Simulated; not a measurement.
Geometry relaxation, with input and output: Gd$_{2}$TeO$_{2}$ (part 1 of 3)

- system: Gd$_{2}$TeO$_{2}$ (P1, 20 atoms in the cell)
- method: DFT PBE, scalar-relativistic, plane waves, PAW, spin-polarised

The structure was built on a prototype by a generator; it need not be a known phase. It belongs to a series of runs on one base structure; here: the perfect supercell shaken and relaxed. Figures and captions count atoms from 1; the log counts them from 0 in places.

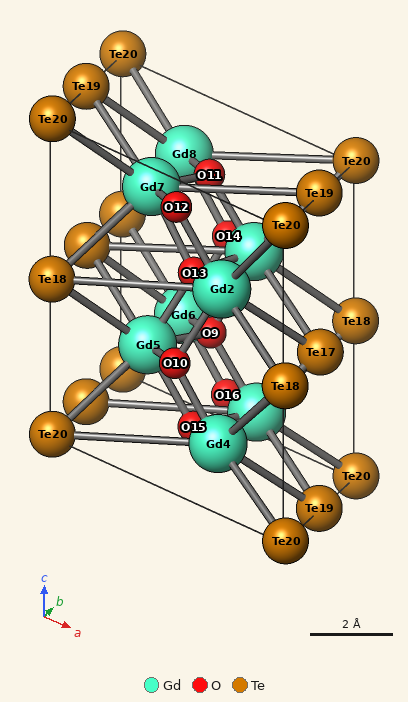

**Figure 1.** The starting structure (ball-and-stick view of the cell of the calculation, seen slightly off an axis; atoms are numbered from 1 in the order of the input). An atom can appear more than once, as a periodic image.

## The input
```yaml
crystal:
  lattice:
    - [1.988994709, 1.988994709, 6.3418881887]
    - [-7.9559788362, 0.0, 0.0]
    - [0.0, -7.9559788362, 0.0]
  atoms:
    - { symbol: Gd, position: [0.6714911245, 0.6710249691, 0.6767661959], spin: 7.46 }
    - { symbol: Gd, position: [0.6851807303, 0.1677383236, 0.6663817025], spin: 7.46 }
    - { symbol: Gd, position: [0.6827028477, 0.6718410636, 0.171348966], spin: 7.46 }
    - { symbol: Gd, position: [0.6721804579, 0.1584677133, 0.1740264808], spin: 7.46 }
    - { symbol: Gd, position: [0.3175045491, 0.3333586807, 0.3312502747], spin: 7.46 }
    - { symbol: Gd, position: [0.320505431, 0.8291981553, 0.3256211813], spin: 7.46 }
    - { symbol: Gd, position: [0.3309478495, 0.3446759003, 0.8351064075], spin: 7.46 }
    - { symbol: Gd, position: [0.3228633105, 0.8361787362, 0.8331468241], spin: 7.46 }
    - { symbol: O, position: [0.4996692853, 0.6269528101, 0.3706344619] }
    - { symbol: O, position: [0.4977691567, 0.1202592255, 0.3779057755] }
    - { symbol: O, position: [0.4909811874, 0.6350021057, 0.8674131361] }
    - { symbol: O, position: [0.5043082398, 0.1225633911, 0.8748332105] }
    - { symbol: O, position: [0.5031982374, 0.3707392851, 0.6153566789] }
    - { symbol: O, position: [0.4978917067, 0.8726385567, 0.6254718857] }
    - { symbol: O, position: [0.4989499462, 0.380698315, 0.1235114676] }
    - { symbol: O, position: [0.4947808893, 0.8687110432, 0.1231759015] }
    - { symbol: Te, position: [0.0065632022, 0.5037803304, 0.5060351106] }
    - { symbol: Te, position: [0.0057809261, 0.0069307196, 0.5011144848] }
    - { symbol: Te, position: [0.0034782175, 0.4989684778, 0.0103228461] }
    - { symbol: Te, position: [0.007012194, 1.0082109848, 1.0095964604] }
basis:
  ecutwfc: 420
  xc_grid: 2
kpoints:
  mp_grid: { grid: [2, 2, 2], shift: [0.5, 0.5, 0.5] }
hamiltonian:
  xc: pbe
scf:
  occupations: { method: gaussian, width: 0.02 }
  lower_state_search: "off"
output:
  forces: true
  stress: false
  eigenvalues: true
  populations: true
magnetization:
  spin_polarized: true
relax:
  adjacent_minimum: "off"
  f_tol: 0.03
  max_steps: 25
```

Launch command:
```bash
dft run input.yaml --threads 8 --pin off --max-ram 14336MiB --backend cpu --events-out ev --progress --plain --runs-dir out
```

## Log
```
Gd: projections on atomic orbitals take those of the free atom [Kr 4d10] 4f7 5s2 5p6 5d1 6s2, of charge +0.00 (hamiltonian.pseudopotentials.projection_atoms); the dataset's partial waves leave at most 2.5e-4 of an orbital's norm unspanned inside its sphere
Engine: dft, aarch64-unknown-linux-gnu
Pseudopotentials: kind: paw
Pseudopotential: Gd, paw, valence charge 18, recommended cutoff 420 eV (normal), Gd.paw
Pseudopotential: O, paw, valence charge 6, recommended cutoff 420 eV (normal), O.paw
Pseudopotential: Te, paw, valence charge 16, recommended cutoff 420 eV (normal), Te.paw
Functional definition: PBE
  parameter kappa = 0.804
  parameter beta = 0.06672455060314922
  exchange = pbe_x(kappa = kappa, mu = beta*pi^2/3)
  correlation = pbe_c(beta = beta)
Crystal: 20 atoms, lattice volume = 401.426 Å³
Basis set: ecut = 420 eV, 7823 PW (Γ), exchange–correlation on 96×108×108 points (8 copies of the dense FFT grid, shifted against one another)
Bands: 190, of which v1, the nominal top of the filled ones, is band 128 counted from 1 (127 counted from 0)
Symmetry: 1 space group operations
Space group: P1 (ITA 1), of the structure as read, at distance tolerance 7.4e-5 Å
Magnetic group: BNS 1.1 (UNI 1), of the structure as read, at distance tolerance 7.4e-5 Å
k-points: 4 of 8 (time reversal used)
Non-local potential: Gd, projectors of the file, l = 0: 3, l = 1: 2, l = 2: 2, l = 3: 3
Non-local potential: O, projectors of the file, l = 0: 2, l = 1: 2, l = 2: 1
Non-local potential: Te, projectors of the file, l = 0: 2, l = 1: 2, l = 2: 2, l = 3: 2
PAW form: soft (Blöchl's): semilocal exchange-correlation on the pseudo side does not see the compensation charge
PAW one-centre angular grid: Gd, 590 points (default); XC on 64 Gauss nodes
PAW one-centre angular grid: O, 110 points (default); XC on 64 Gauss nodes
PAW one-centre angular grid: Te, 590 points (default); XC on 64 Gauss nodes
Initial density: superposition of atomic densities (chi_scale 0.1, normalization cell, long waves kept (reshape's long-wave potential 0.18 eV rms))
Starting moments: Σ|m| = 59.68 μB on 8 of 20 sites
Initial wavefunctions: pseudopotential atomic-orbital guess
Functional: x = pbe(κ = 0.804, μ = 0.2195149727645171), c = pbe(β = 0.06672455060314922)
SCF iter   1: F=—  HF=-107140.224583 eV  |F-HF|=—  |Δ(HF+E_count)|=         —  Δρ=2.01e-1 (↑2.01e-1 ↓1.82e-1)  dr2=4.28e2  dr2_m=6.22e1  M=43.689 μB ∫|m|=43.969 μB  β_m=0.05  ethr=3.10e-3  ⟨swp⟩=6.0  Hψ=5193  notcnv=0  defer=8
Mixer restart at iter 1: flushing history
preconditioner: auto → Kerker (q_TF=auto, 2.531 Å⁻¹)  [metal: Δε(μ)=0.003 eV  Ē_g=11.263 eV  σ=0.020 eV  W_gap=0.08  n_scr=114 (ndim 8)  ℏωp=26.2 eV  f_vac=0.000  D(μ)=178.91/eV (n_scr^D=4882)]
spin=Collinear: Kerker preconditioning applied to the charge; magnetization (m = ρ↑ − ρ↓) channel mixes plain (no charge-response kernel on spin).
SCF iter   2: F=—  HF=-107134.659687 eV  |F-HF|=—  |Δ(HF+E_count)|=    5.56e0  Δρ=1.85e-1 (↑1.85e-1 ↓1.69e-1)  dr2=8.03e1  dr2_m=1.02e2  M=53.404 μB ∫|m|=53.539 μB  β_m=0.05  ethr=3.10e-3  ⟨swp⟩=3.8  Hψ=2932  notcnv=0  defer=277
Mixer restart at iter 2: flushing history
SCF iter   3: F=—  HF=-107135.081885 eV  |F-HF|=—  |Δ(HF+E_count)|=   4.22e-1  Δρ=1.81e-1 (↑1.76e-1 ↓1.81e-1)  dr2=1.42e1  dr2_m=1.14e2  M=56.000 μB ∫|m|=56.307 μB  β_m=0.31  ethr=3.10e-3  ⟨swp⟩=2.6  Hψ=2071  notcnv=0  defer=230
Mixer restart at iter 3: flushing history
SCF iter   4: F=—  HF=-107134.621462 eV  |F-HF|=—  |Δ(HF+E_count)|=   4.60e-1  Δρ=1.37e-1 (↑1.26e-1 ↓1.37e-1)  dr2=7.59e0  dr2_m=6.16e1  M=56.000 μB ∫|m|=56.210 μB  β_m=0.57  ethr=3.10e-3  ⟨swp⟩=2.2  Hψ=2578  notcnv=0  defer=230
Mixer restart at iter 4: flushing history
SCF iter   5: F=—  HF=-107130.394358 eV  |F-HF|=—  |Δ(HF+E_count)|=    4.23e0  Δρ=7.14e-2 (↑5.95e-2 ↓7.14e-2)  dr2=4.10e0  dr2_m=1.48e1  M=56.000 μB ∫|m|=56.021 μB  β_m=0.59  ethr=2.97e-3  ⟨swp⟩=2.1  Hψ=2808  notcnv=0  defer=232
Mixer restart at iter 5: flushing history
SCF iter   6: F=—  HF=-107131.350669 eV  |F-HF|=—  |Δ(HF+E_count)|=   9.56e-1  Δρ=3.75e-2 (↑2.77e-2 ↓3.75e-2)  dr2=2.59e0  dr2_m=3.29e0  M=56.000 μB ∫|m|=56.001 μB  β_m=0.26  ethr=1.60e-3  ⟨swp⟩=2.5  Hψ=2809  notcnv=0  defer=232
Mixer restart at iter 6: flushing history
spin-set hold released at iteration 6 (site moments contracting): the magnetisation degrees of freedom join the quasi-Newton model from the next iteration; the mixer history was flushed
SCF iter   7: F=—  HF=-107142.198267 eV  |F-HF|=—  |Δ(HF+E_count)|=    1.08e1  Δρ=2.97e-2 (↑2.14e-2 ↓2.97e-2)  dr2=1.51e0  dr2_m=2.05e0  M=56.000 μB ∫|m|=56.005 μB  β_m=0.30  ethr=1.01e-3  ⟨swp⟩=2.0  Hψ=2224  notcnv=0  defer=232
SCF iter   8: F=—  HF=-107155.598331 eV  |F-HF|=—  |Δ(HF+E_count)|=    1.34e1  Δρ=3.94e-3 (↑3.94e-3 ↓3.82e-3)  dr2=3.41e-1  dr2_m=6.32e-3  M=56.000 μB ∫|m|=56.049 μB  β_m=0.46  ethr=5.89e-4  ⟨swp⟩=3.1  Hψ=2840  notcnv=0  defer=232
SCF iter   9: F=—  HF=-107155.588239 eV  |F-HF|=—  |Δ(HF+E_count)|=   1.01e-2  Δρ=3.56e-3 (↑3.05e-3 ↓3.56e-3)  dr2=2.55e-1  dr2_m=2.43e-3  M=56.000 μB ∫|m|=56.065 μB  β_m=0.66  ethr=1.33e-4  ⟨swp⟩=2.5  Hψ=2765  notcnv=0  defer=232
SCF iter  10: F=—  HF=-107155.581065 eV  |F-HF|=—  |Δ(HF+E_count)|=   7.17e-3  Δρ=1.25e-3 (↑1.25e-3 ↓1.22e-3)  dr2=8.01e-2  dr2_m=1.94e-4  M=56.000 μB ∫|m|=56.044 μB  β_m=0.65  ethr=9.96e-5  ⟨swp⟩=3.5  Hψ=2555  notcnv=0  defer=232
SCF iter  11: F=—  HF=-107155.563516 eV  |F-HF|=—  |Δ(HF+E_count)|=   1.75e-2  Δρ=8.04e-4 (↑8.04e-4 ↓7.77e-4)  dr2=3.94e-2  dr2_m=2.48e-5  M=56.000 μB ∫|m|=56.052 μB  β_m=0.75  ethr=3.13e-5  ⟨swp⟩=2.5  Hψ=2466  notcnv=0  defer=232
SCF iter  12: F=—  HF=-107155.560407 eV  |F-HF|=—  |Δ(HF+E_count)|=   3.11e-3  Δρ=6.87e-4 (↑5.90e-4 ↓6.87e-4)  dr2=2.19e-2  dr2_m=5.71e-5  M=56.000 μB ∫|m|=56.044 μB  β_m=0.80  ethr=1.54e-5  ⟨swp⟩=2.8  Hψ=2315  notcnv=0  defer=227
SCF iter  13: F=—  HF=-107155.556034 eV  |F-HF|=—  |Δ(HF+E_count)|=   4.37e-3  Δρ=2.36e-4 (↑2.36e-4 ↓1.78e-4)  dr2=1.68e-3  dr2_m=2.46e-5  M=56.000 μB ∫|m|=56.038 μB  β_m=0.90  ethr=8.54e-6  ⟨swp⟩=2.2  Hψ=2106  notcnv=0  defer=227
SCF iter  14: F=—  HF=-107155.556021 eV  |F-HF|=—  |Δ(HF+E_count)|=   1.31e-5  Δρ=1.11e-4 (↑1.07e-4 ↓1.11e-4)  dr2=3.65e-4  dr2_m=1.36e-6  M=56.000 μB ∫|m|=56.040 μB  β_m=0.93  ethr=6.55e-7  ⟨swp⟩=2.0  Hψ=2541  notcnv=0  defer=227
SCF iter  15: F=—  HF=-107155.556019 eV  |F-HF|=—  |Δ(HF+E_count)|=   2.28e-6  Δρ=9.13e-5 (↑9.13e-5 ↓9.07e-5)  dr2=1.66e-4  dr2_m=5.05e-7  M=56.000 μB ∫|m|=56.040 μB  β_m=0.82  ethr=1.42e-7  ⟨swp⟩=2.0  Hψ=2596  notcnv=0  defer=227
SCF iter  16: F=—  HF=-107155.555984 eV  |F-HF|=—  |Δ(HF+E_count)|=   3.51e-5  Δρ=3.87e-5 (↑3.87e-5 ↓3.68e-5)  dr2=3.47e-5  dr2_m=1.96e-7  M=56.000 μB ∫|m|=56.040 μB  β_m=0.82  ethr=6.47e-8  ⟨swp⟩=2.0  Hψ=2541  notcnv=0  defer=227
SCF iter  17: F=-107155.555985 eV  HF=-107155.555988 eV  |F-HF|=2.76e-6  |Δ(HF+E_count)|=   4.45e-6  Δρ=1.72e-5 (↑1.72e-5 ↓1.70e-5)  dr2=5.87e-6  dr2_m=3.49e-8  M=56.000 μB ∫|m|=56.040 μB  ethr=8.79e-9  ⟨swp⟩=12.1  Hψ=8041  notcnv=0
SCF 1 converged in 17 iterations: F = -107155.555985 eV  dr2 = 5.87e-6
  greatest PAW one-centre occupation: 0.999 electrons in one spin orbital (limit 2), on the Gd atom at site 7 (counted from 0), in its partial waves of l = 0
relax step   1: F+E_penalty+E_count = -107155.55598526 eV  Δ(F+E_penalty+E_count) = +0.000e0 eV  max|allowed force component| = 1.112e0 eV/Å  Δτ_max = 0.0000 Å  (17 SCF iters, dr2 threshold 2.25e-5 eV, accepted)
Initial density: handed on by an earlier stage of this run
Starting moments: Σ|m| = 59.68 μB on 8 of 20 sites; this step starts from the density that it was given
Initial wavefunctions: those handed on with the density
iter 1 solved again at ethr=3.81e-4 eV; its pass at ethr=3.10e-3 eV (dr2=9.76e-1 eV) is discarded
SCF iter   1: F=—  HF=-107148.934011 eV  |F-HF|=—  |Δ(HF+E_count)|=         —  Δρ=7.46e-2 (↑6.49e-2 ↓7.46e-2)  dr2=9.78e-1  dr2_m=1.77e1  M=56.000 μB ∫|m|=56.060 μB  β_m=0.30  ethr=3.81e-4  ⟨swp⟩=1.4  Hψ=7008  notcnv=0  defer=215
preconditioner: auto → Resta (q_TF=auto, 2.531 Å⁻¹)  ε∞=5.6  [insulator: Δε(μ)=1.630 eV  Ē_g=12.173 eV  σ=0.020 eV  W_gap=1.00  n_scr=114 (ndim 8)  ℏωp=26.2 eV  f_vac=0.000  D(μ)=0.00/eV (n_scr^D=0)  ε∞_Penn≈5.6]
spin=Collinear: Resta preconditioning applied to the charge; magnetization (m = ρ↑ − ρ↓) channel mixes plain (no charge-response kernel on spin).
SCF iter   2: F=—  HF=-107152.086665 eV  |F-HF|=—  |Δ(HF+E_count)|=    3.15e0  Δρ=5.39e-2 (↑4.69e-2 ↓5.39e-2)  dr2=3.62e-1  dr2_m=9.26e0  M=56.000 μB ∫|m|=56.050 μB  β_m=0.65  ethr=3.81e-4  ⟨swp⟩=2.5  Hψ=2596  notcnv=0  defer=215
SCF iter   3: F=—  HF=-107155.682404 eV  |F-HF|=—  |Δ(HF+E_count)|=    3.60e0  Δρ=4.70e-3 (↑4.70e-3 ↓4.57e-3)  dr2=2.68e-1  dr2_m=8.23e-3  M=56.000 μB ∫|m|=56.039 μB  β_m=0.55  ethr=1.42e-4  ⟨swp⟩=3.2  Hψ=3074  notcnv=0  defer=229
SCF iter   4: F=—  HF=-107155.614468 eV  |F-HF|=—  |Δ(HF+E_count)|=   6.79e-2  Δρ=7.69e-4 (↑5.29e-4 ↓7.69e-4)  dr2=2.65e-3  dr2_m=8.48e-4  M=56.000 μB ∫|m|=56.040 μB  β_m=0.69  ethr=1.05e-4  ⟨swp⟩=3.0  Hψ=2769  notcnv=0  defer=227
SCF iter   5: F=—  HF=-107155.613959 eV  |F-HF|=—  |Δ(HF+E_count)|=   5.09e-4  Δρ=2.99e-4 (↑2.43e-4 ↓2.99e-4)  dr2=8.41e-4  dr2_m=6.89e-5  M=56.000 μB ∫|m|=56.038 μB  β_m=0.68  ethr=1.03e-6  ⟨swp⟩=2.0  Hψ=2685  notcnv=0  defer=227
SCF iter   6: F=—  HF=-107155.613754 eV  |F-HF|=—  |Δ(HF+E_count)|=   2.06e-4  Δρ=1.50e-4 (↑1.42e-4 ↓1.50e-4)  dr2=3.07e-4  dr2_m=8.66e-6  M=56.000 μB ∫|m|=56.040 μB  β_m=0.58  ethr=3.29e-7  ⟨swp⟩=2.0  Hψ=2543  notcnv=0  defer=227
SCF iter   7: F=-107155.613630 eV  HF=-107155.613660 eV  |F-HF|=2.98e-5  |Δ(HF+E_count)|=   9.37e-5  Δρ=5.44e-5 (↑5.27e-5 ↓5.44e-5)  dr2=4.42e-5  dr2_m=1.75e-6  M=56.000 μB ∫|m|=56.040 μB  ethr=3.02e-8  ⟨swp⟩=11.5  Hψ=8040  notcnv=0
SCF 2 converged in 7 iterations: F = -107155.613630 eV  dr2 = 4.42e-5
  greatest PAW one-centre occupation: 0.999 electrons in one spin orbital (limit 2), on the Gd atom at site 0 (counted from 0), in its partial waves of l = 0
relax step   2: F+E_penalty+E_count = -107155.61363009 eV  Δ(F+E_penalty+E_count) = -5.764e-2 eV  max|allowed force component| = 9.681e-1 eV/Å  Δτ_max = 0.1947 Å  (7 SCF iters, dr2 threshold 7.72e-5 eV, accepted)
SCF iter   1: F=—  HF=-107153.942911 eV  |F-HF|=—  |Δ(HF+E_count)|=         —  Δρ=4.21e-2 (↑3.63e-2 ↓4.21e-2)  dr2=2.31e-1  dr2_m=5.59e0  M=56.000 μB ∫|m|=56.039 μB  β_m=0.30  ethr=1.10e-3  ⟨swp⟩=4.0  Hψ=3840  notcnv=0  defer=201
preconditioner: auto → Resta (q_TF=auto, 2.531 Å⁻¹)  ε∞=5.6  [insulator: Δε(μ)=1.773 eV  Ē_g=12.193 eV  σ=0.020 eV  W_gap=1.00  n_scr=114 (ndim 8)  ℏωp=26.2 eV  f_vac=0.000  D(μ)=0.00/eV (n_scr^D=0)  ε∞_Penn≈5.6]
spin=Collinear: Resta preconditioning applied to the charge; magnetization (m = ρ↑ − ρ↓) channel mixes plain (no charge-response kernel on spin).
SCF iter   2: F=—  HF=-107154.860034 eV  |F-HF|=—  |Δ(HF+E_count)|=   9.17e-1  Δρ=3.03e-2 (↑2.63e-2 ↓3.03e-2)  dr2=9.82e-2  dr2_m=2.93e0  M=56.000 μB ∫|m|=56.039 μB  β_m=0.65  ethr=9.03e-5  ⟨swp⟩=2.0  Hψ=3046  notcnv=0  defer=226
SCF iter   3: F=—  HF=-107155.932386 eV  |F-HF|=—  |Δ(HF+E_count)|=    1.07e0  Δρ=1.50e-3 (↑1.50e-3 ↓1.49e-3)  dr2=2.66e-2  dr2_m=1.04e-3  M=56.000 μB ∫|m|=56.038 μB  β_m=0.59  ethr=3.84e-5  ⟨swp⟩=3.0  Hψ=2858  notcnv=0  defer=226
SCF iter   4: F=—  HF=-107155.925076 eV  |F-HF|=—  |Δ(HF+E_count)|=   7.31e-3  Δρ=4.28e-4 (↑2.82e-4 ↓4.28e-4)  dr2=1.05e-3  dr2_m=1.92e-4  M=56.000 μB ∫|m|=56.038 μB  β_m=0.68  ethr=1.04e-5  ⟨swp⟩=2.5  Hψ=2520  notcnv=0  defer=226
SCF iter   5: F=—  HF=-107155.924683 eV  |F-HF|=—  |Δ(HF+E_count)|=   3.93e-4  Δρ=1.28e-4 (↑9.97e-5 ↓1.28e-4)  dr2=1.16e-4  dr2_m=1.84e-5  M=56.000 μB ∫|m|=56.038 μB  β_m=0.75  ethr=4.10e-7  ⟨swp⟩=2.0  Hψ=2442  notcnv=0  defer=226
SCF iter   6: F=—  HF=-107155.924690 eV  |F-HF|=—  |Δ(HF+E_count)|=   7.22e-6  Δρ=8.75e-5 (↑8.75e-5 ↓7.84e-5)  dr2=9.88e-5  dr2_m=1.03e-6  M=56.000 μB ∫|m|=56.038 μB  β_m=0.61  ethr=4.55e-8  ⟨swp⟩=2.0  Hψ=2626  notcnv=0  defer=226
SCF iter   7: F=-107155.924655 eV  HF=-107155.924655 eV  |F-HF|=3.01e-8  |Δ(HF+E_count)|=   3.53e-5  Δρ=1.93e-5 (↑1.37e-5 ↓1.93e-5)  dr2=5.04e-6  dr2_m=2.15e-7  M=56.000 μB ∫|m|=56.038 μB  ethr=2.29e-8  ⟨swp⟩=9.9  Hψ=7548  notcnv=0
SCF 3 converged in 7 iterations: F = -107155.924655 eV  dr2 = 5.04e-6
  greatest PAW one-centre occupation: 0.999 electrons in one spin orbital (limit 2), on the Gd atom at site 1 (counted from 0), in its partial waves of l = 0
```

Time and hardware: the PBE relaxation behind this (20 atoms in its input) needed 61 s on 8 threads of Arm Neoverse V2, with a peak memory of 2.8 GiB. The host was shared with other jobs. The program was a development build.
